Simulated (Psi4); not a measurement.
# doublet [ZnH2]−: levels of theory compared

We compute a comparison of 4 runs (U-wB97M-V/def2-TZVPPD, U-wB97X/def2-TZVPPD, UB2PLYP/def2-TZVPPD, UM06-2X/def2-TZVPPD) of doublet [ZnH2]−. 

The calculation is run with Psi4 1.11.

1 further run of the same task is left out (set aside as unsound or not needed).

### Step 1. The system as given

The species is [ZnH2]− (3 atoms), meant as a doublet with charge -1. SMILES of the parent species: `[H][Zn][H]`. Geometry: a GFN2-xTB relaxation, a rough one for these elements and not checked as a minimum. That shape belongs to the parent species and isn't relaxed for this state.

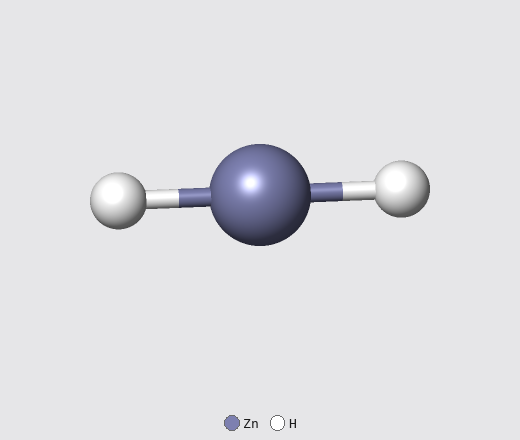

The structure, seen from a chosen angle (zinc blue, hydrogen white).

### Step 2. The energy at U-wB97M-V/def2-TZVPPD (run 1)

Contents of job.json:

```json
{
 "schema_name": "qcschema_input",
 "schema_version": 1,
 "molecule": {
  "schema_name": "qcschema_molecule",
  "schema_version": 2,
  "symbols": ["Zn", "H", "H"],
  "geometry": [0.00039684, 0.00022677, -0.00015118, -0.03424184, -0.04221648, 2.83251049, 0.03386389, 0.04198971, -2.83235931],
  "molecular_charge": -1,
  "molecular_multiplicity": 2,
  "fix_symmetry": "c1",
  "fix_com": true,
  "fix_orientation": true
 },
 "driver": "energy",
 "model": {
  "method": "wb97m-v",
  "basis": "def2-TZVPPD"
 },
 "keywords": {
  "reference": "uks",
  "puream": true,
  "e_convergence": 1e-09,
  "d_convergence": 1e-08,
  "scf_type": "pk",
  "dft_radial_points": 99,
  "dft_spherical_points": 590,
  "maxiter": 200
 }
}
```

Run with:

```
$ psi4 --qcschema job.json -n 1 --memory 1600MB
```

stdout:

```text
[...]
  Running in c1 symmetry.
[...]
  Nuclear repulsion =   21.355811382575062
[...]
  Multiplicity = 2
[...]
  Nalpha       = 17
  Nbeta        = 16
[...]
    Number of basis functions: 101
[...]
   @UKS iter   1: -1777.52425766095757   -4.16574e-01   4.16043e-02 DIIS/ADIIS
[...]
   @UKS iter  33: -1780.43258457885213   -4.39286e-10   8.70169e-09 DIIS
[...]
   @S^2 Observed:                7.514594135E-01
[...]
    Orbital Energies [Eh]
    ---------------------
    Alpha Occupied:
       1A   -347.658220     2A    -42.318639     3A    -37.189804
       4A    -37.189065     5A    -37.187578     6A     -4.825915
       7A     -3.185966     8A     -3.183121     9A     -3.181845
      10A     -0.458824    11A     -0.436971    12A     -0.436954
      13A     -0.436824    14A     -0.434358    15A     -0.274765
      16A     -0.205453    17A      0.025669
    Alpha Virtual:
      18A      0.130300    19A      0.137532    20A      0.171915
      21A      0.212741    22A      0.218422    23A      0.269737
      24A      0.306857    25A      0.332664    26A      0.342543
[...]
  @UKS Final Energy: -1780.43258457885213
   => Energetics <=
    Nuclear Repulsion Energy =             21.3558113825750624
    One-Electron Energy =               -2531.2743475838196900
    Two-Electron Energy =                 786.2838294407996500
    DFT Exchange-Correlation Energy =     -56.9357940723917437
    Empirical Dispersion Energy =           0.0000000000000000
    VV10 Nonlocal Energy =                  0.1379162539845410
    Total Energy =                      -1780.4325845788519018
[...]
 Multipole Moments:
 ------------------------------------------------------------------------------------
     Multipole            Electronic (a.u.)      Nuclear  (a.u.)        Total (a.u.)
 ------------------------------------------------------------------------------------
 L = 1.  Multiply by 2.5417464519 to convert [e a0] to [Debye]
 Dipole X            :         -0.0123237            0.0115272           -0.0007965
 Dipole Y            :         -0.0072169            0.0065763           -0.0006406
 Dipole Z            :          0.0043135           -0.0043842           -0.0000707
 Magnitude           :                                                    0.0010245
[...]
```

The result, in JSON:

```text
{
 "driver": "energy",
 "model": {
  "method": "wb97m-v",
  "basis": "def2-TZVPPD"
 },
 "success": true,
 "return_result": -1780.4325845788521,
 "properties": {
  "calcinfo_nbasis": 101,
  "calcinfo_nmo": 101,
  "calcinfo_nalpha": 17,
  "calcinfo_nbeta": 16,
  "calcinfo_natom": 3,
  "nuclear_repulsion_energy": 21.355811382575062,
  "return_energy": -1780.4325845788521,
  "scf_one_electron_energy": -2531.2743475838197,
  "scf_two_electron_energy": 786.2838294407997,
  "scf_vv10_energy": 0.13791625398454097,
  "scf_xc_energy": -56.935794072391744,
  "scf_dipole_moment": [-0.0007964765226353698, -0.000640553903338538, -7.071055637472567e-05],
  "scf_total_energy": -1780.4325845788521,
  "scf_iterations": 33
 }
}
```

It took 77 s on 1 thread of Intel Xeon 6975P-C (Granite Rapids), shared host; peak memory 0.88 GiB.

### Step 3. A single-point energy at U-wB97X/def2-TZVPPD (run 2)

Contents of run_ase.py:

```python
import numpy as np
from ase.calculators.psi4 import Psi4
from ase import Atoms

a = Atoms(['Zn', 'H', 'H'], positions=[
    [0.000210, 0.000120, -0.000080],
    [-0.018120, -0.022340, 1.498900],
    [0.017920, 0.022220, -1.498820],
])
calc = Psi4(atoms=a, method='wb97x', basis='def2-TZVPPD', memory='1600MB', num_threads=1, charge=-1, multiplicity=2, label='h2zn', reference='uks')
calc.psi4.set_options({'puream': True, 'e_convergence': 1e-09, 'd_convergence': 1e-08, 'scf_type': 'pk', 'dft_radial_points': 99, 'dft_spherical_points': 590, 'maxiter': 200})
a.calc = calc

print(f'energy: {a.get_potential_energy():.6f} eV')
```

Run with:

```
$ python run_ase.py
```

h2zn.dat:

```text
[...]
  Running in c1 symmetry.
[...]
  Nuclear repulsion =   21.355811379207452
[...]
  Multiplicity = 2
[...]
  Nalpha       = 17
  Nbeta        = 16
[...]
    Number of basis functions: 101
[...]
   @UKS iter   1: -1777.63588795336477   -3.71015e-01   4.20658e-02 ADIIS/DIIS
[...]
   @UKS iter  14: -1780.58229732527820   -2.68301e-11   9.64529e-09 DIIS
[...]
   @S^2 Observed:                7.507592872E-01
[...]
    Orbital Energies [Eh]
    ---------------------
    Alpha Occupied:
       1A   -346.941584     2A    -42.095198     3A    -37.075163
       4A    -37.074520     5A    -37.073104     6A     -4.776672
       7A     -3.171996     8A     -3.169754     9A     -3.166984
      10A     -0.475597    11A     -0.453159    12A     -0.453131
      13A     -0.451257    14A     -0.449261    15A     -0.294366
      16A     -0.227153    17A      0.023875
    Alpha Virtual:
      18A      0.140046    19A      0.150490    20A      0.202478
      21A      0.216815    22A      0.229368    23A      0.268819
      24A      0.331459    25A      0.345491    26A      0.349272
[...]
  @UKS Final Energy: -1780.58229732527820
   => Energetics <=
    Nuclear Repulsion Energy =             21.3558113792074522
    One-Electron Energy =               -2530.7628993819762400
    Two-Electron Energy =                 785.2638287577426581
    DFT Exchange-Correlation Energy =     -56.4390380802519047
    Empirical Dispersion Energy =           0.0000000000000000
    VV10 Nonlocal Energy =                  0.0000000000000000
    Total Energy =                      -1780.5822973252782049
[...]
 Multipole Moments:
 ------------------------------------------------------------------------------------
     Multipole            Electronic (a.u.)      Nuclear  (a.u.)        Total (a.u.)
 ------------------------------------------------------------------------------------
 L = 1.  Multiply by 2.5417464519 to convert [e a0] to [Debye]
 Dipole X            :         -0.0001567           -0.0005986           -0.0007553
 Dipole Y            :          0.0003888           -0.0003476            0.0000412
 Dipole Z            :         -0.0004345            0.0002317           -0.0002027
 Magnitude           :                                                    0.0007831
[...]
```

The script printed:

```text
energy: -48452.112241 eV
```

Wall time 14 s (1 thread of Intel Xeon 6975P-C (Granite Rapids), shared host); peak memory 0.79 GiB.

Run 3 isn't shown in full; the table further down has it.

### Step 4. Energy and gradient at UM06-2X/def2-TZVPPD (run 4)

Contents of job.inp:

```
memory 1600 MB

molecule mol {
  -1 2
  Zn     0.000210     0.000120    -0.000080
  H     -0.018120    -0.022340     1.498900
  H      0.017920     0.022220    -1.498820
  units angstrom
  symmetry c1
}

set {
  basis                def2-TZVPPD
  reference            uks
  puream               true
  e_convergence        1e-09
  d_convergence        1e-08
  scf_type             pk
  dft_radial_points    99
  dft_spherical_points 590
  maxiter              200
}

energy_value, wavefunction = gradient('m06-2x', return_wfn=True)
oeprop(wavefunction, 'DIPOLE', 'WIBERG_LOWDIN_INDICES', 'LOWDIN_CHARGES', title='M06-2X')
```

Run with:

```
$ psi4 job.inp job.out -n 1
```

job.out:

```text
[...]
  Running in c1 symmetry.
[...]
  Nuclear repulsion =   21.355811379207459
[...]
  Multiplicity = 2
[...]
  Nalpha       = 17
  Nbeta        = 16
[...]
    Number of basis functions: 101
[...]
   @UKS iter   1: -1777.68112898486424   -5.55409e-01   4.07760e-02 ADIIS/DIIS
[...]
   @UKS iter  23: -1780.50567240449709    2.27374e-12   3.08203e-09 DIIS
[...]
   @S^2 Observed:                7.509113628E-01
[...]
    Orbital Energies [Eh]
    ---------------------
    Alpha Occupied:
       1A   -349.212459     2A    -42.724015     3A    -37.704827
       4A    -37.704332     5A    -37.703020     6A     -4.899214
       7A     -3.277428     8A     -3.275781     9A     -3.274159
      10A     -0.474862    11A     -0.466601    12A     -0.466325
      13A     -0.463292    14A     -0.460912    15A     -0.230741
      16A     -0.169513    17A      0.046307
    Alpha Virtual:
      18A      0.117005    19A      0.133602    20A      0.163776
      21A      0.182294    22A      0.192439    23A      0.239641
      24A      0.301876    25A      0.302010    26A      0.316855
[...]
  @UKS Final Energy: -1780.50567240449709
   => Energetics <=
    Nuclear Repulsion Energy =             21.3558113792074593
    One-Electron Energy =               -2531.9394655310325106
    Two-Electron Energy =                 764.0582798555755062
    DFT Exchange-Correlation Energy =     -33.9802981082476165
    Empirical Dispersion Energy =           0.0000000000000000
    VV10 Nonlocal Energy =                  0.0000000000000000
    Total Energy =                      -1780.5056724044970906
[...]
  -Total Gradient:
     Atom            X                  Y                   Z
    ------   -----------------  -----------------  -----------------
       1        0.000009222565    -0.000078113444    -0.000007113448
       2       -0.000424155865    -0.023474252769     0.000003561313
       3        0.000415003549     0.023552165075     0.000003561916
[...]
 Multipole Moments:
 ------------------------------------------------------------------------------------
     Multipole            Electronic (a.u.)      Nuclear  (a.u.)        Total (a.u.)
 ------------------------------------------------------------------------------------
 L = 1.  Multiply by 2.5417464519 to convert [e a0] to [Debye]
 Dipole X            :         -0.0001509            0.0006922            0.0005413
 Dipole Y            :         -0.0004413            0.0002317           -0.0002096
 Dipole Z            :         -0.0003298            0.0000000           -0.0003298
 Magnitude           :                                                    0.0006676
[...]
```

Run time: 35 s. Hardware: 1 thread of Intel Xeon 6975P-C (Granite Rapids), shared host; peak memory 0.79 GiB.

### Step 5. The series

```
run                                                  level  frozen core orbitals  fitting correlation   energy (Eh)  HOMO energy (eV)  LUMO energy (eV)   ⟨S²⟩  wall time
  1                                  U-wB97M-V/def2-TZVPPD                     0                    –  -1780.432585              0.70              3.55  0.751       77 s
  2                                    U-wB97X/def2-TZVPPD                     0                    –  -1780.582297              0.65              3.81  0.751       14 s
  3  UB2PLYP/def2-TZVPPD (density fitting for correlation)                     5      density fitting  -1780.359649              1.29              3.18  0.751       14 s
  4                                    UM06-2X/def2-TZVPPD                     0                    –  -1780.505672              1.26              2.76  0.751       35 s
```

### Step 6. Summary of results

| quantity | value |
| --- | --- |
| run 4: total energy | -1780.50567 Eh |
| run 4: HOMO energy (highest over α and β) | 1.26 eV |
| run 4: LUMO energy (lowest over α and β) | 2.76 eV |
| run 4: ⟨S²⟩ | 0.751 |
| run 4: largest force on an atom | 1.211 eV/Å |

What this shows: Totals of different functionals can't be ranked against each other. In runs 1, 2, 3, 4 the HOMO lies above zero, so the outermost electron may be held by the basis alone. All runs together took 2.3 min, the longest 77 s.
